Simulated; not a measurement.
**CH₅FSi: density, localisation and related maps**

```xyz
8

C    -1.8383   -0.4512    1.0124
F    -0.2938    1.9382    0.8771
Si   -0.4088    0.5294    1.6886
H    -1.9319   -1.4080    1.5507
H    -1.6949   -0.6729   -0.0561
H    -2.7844    0.0995    1.1274
H    -0.6095    0.8581    3.1294
H     0.8811   -0.1971    1.5086
```

Geometry: PBE0-D3(BJ)/def2-SVP.

These are results of an electronic-structure code, isolated molecule in a Gaussian basis; Kohn-Sham density functional theory, functional PBE0, not measurements.

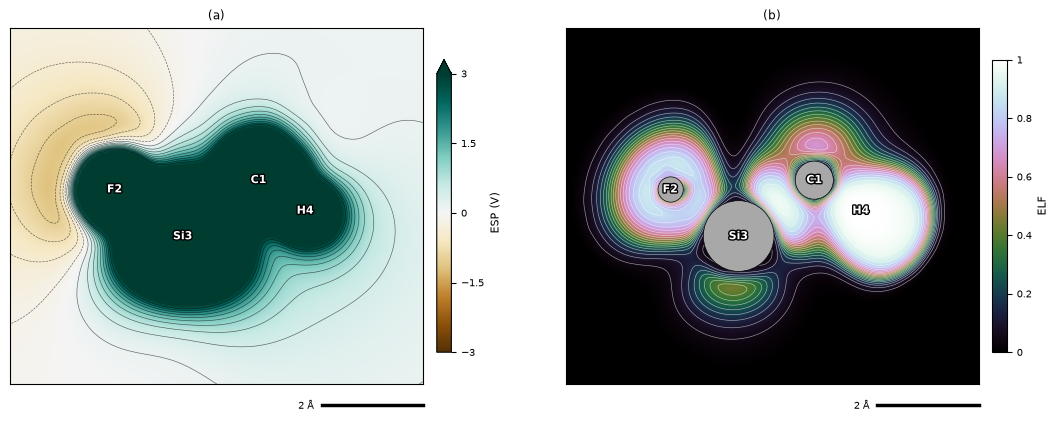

Figure 1. (a) electrostatic potential; (b) electron localisation function on the plane of atoms C1, Si3 and F2. Grey discs cover the atomic cores in the ELF map.

Q: Interpret the plot.

A:
- Atoms in the plane: C, F, Si and H.
- Si–F (1.63 Å): the ELF peaks at about 0.85 in the valence shell of F, 0.6 Å from its nucleus, and is about 0.55 at the midpoint.
- C–Si (1.86 Å): the ELF peaks at about 0.95 between the atoms: a covalent bond.
- C–H (1.10 Å): the ELF climbs to about 1 towards the hydrogen, as it does in any bond to H (an ordinary covalent bond to hydrogen).
- The ELF also peaks beside F2, away from the bonds: lone-pair regions.
- In this plane, outside the dense part of the molecule, the potential is most negative (−1.2 V) near F2.

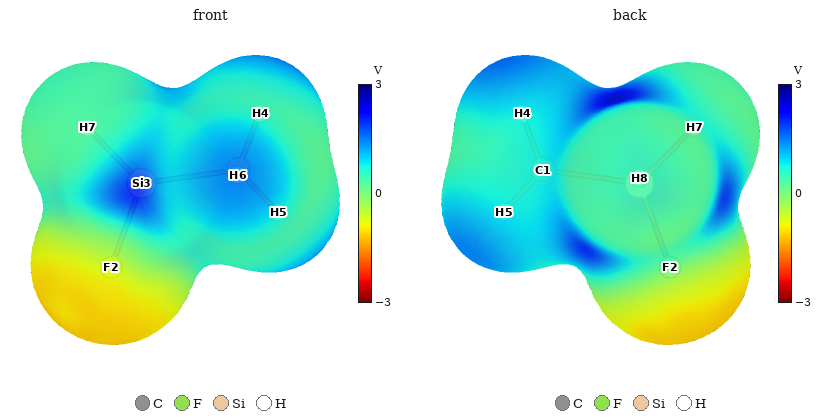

Figure 2. The electrostatic potential painted on the density surface at 0.004 e/bohr³, seen from the front and from behind; red is negative and blue positive.

Q: Where is the surface potential most negative and most positive?

A: The most negative region (about −1.2 V) lies over F2, the most positive (about +2.3 V) over Si3.

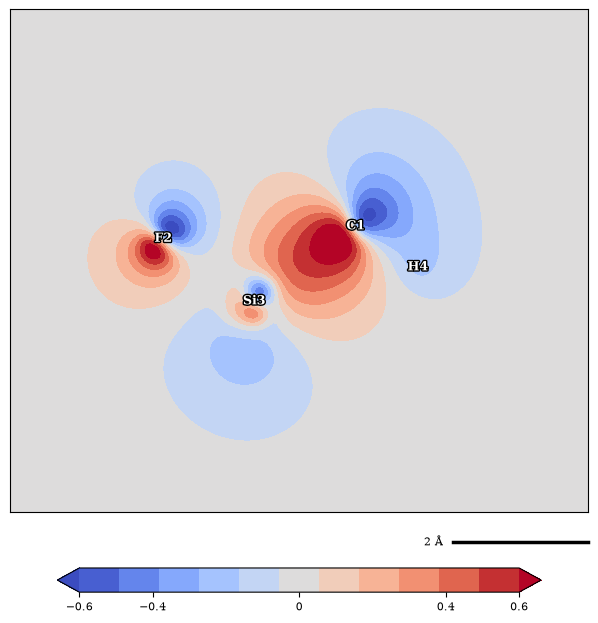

Figure 3. The HOMO on the plane of atoms Si3, C1 and H4 (values in Å⁻³ᐟ²; the overall sign is arbitrary).

Q: Describe this orbital and give its energy.

A: Its weight (Hirshfeld) is mainly on C1 (about 35 %), Si3 (about 25 %), F2 (about 10 %), H8 (about 5 %) and H7 (about 5 %). Its energy is −9.27 eV.

The run behind this (8 atoms in its input) took 5.4 s of wall time on one thread of Arm Neoverse V1. Command: `dft run input.yaml --threads 1 --pin off --max-ram 2610MiB --events-out events.jsonl --progress --plain --runs-dir runs`. The host was shared, and the program was a development build.
